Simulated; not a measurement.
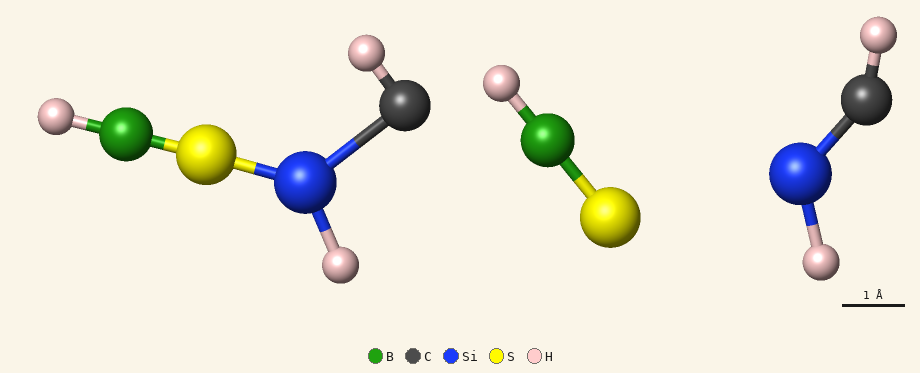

Two geometries of CH3BSSi, drawn at one scale. One is the start of a relaxation, the other its converged end. The picture is a ball-and-stick view, seen at a tilt.

Level of theory: RKS PBE-D4/def2-SVP. Set-up: force threshold 0.03 eV/Å; at most 250 steps.

### Which geometry has the lower energy?

The right one is the relaxed one. The atom that moves furthest after the best rigid fit is the S atom (1.41 Å). By element the largest moves are S 1.41 Å, H 0.91 Å, B 0.64 Å, Si 0.60 Å, C 0.10 Å. Near-neighbour distances that change, for instance: S–Si 1.671 → 3.212 Å, B–Si 3.017 → 4.158 Å, C–Si 2.096 → 1.658 Å, B–S 1.346 → 1.622 Å. Bonds break, among them: S–Si (1.67 → 3.21 Å). Bond angles that change, for instance: Si–C–H 92.7° → 149.6°, C–Si–H 106.1° → 126.4°. The energy falls by 855.8 kJ/mol in 14 geometry steps. Largest force component: 19 eV/Å at the start, 0.0049 eV/Å at the end. The run took 21 s on 2 threads of Arm Neoverse V1, with other jobs on the host.
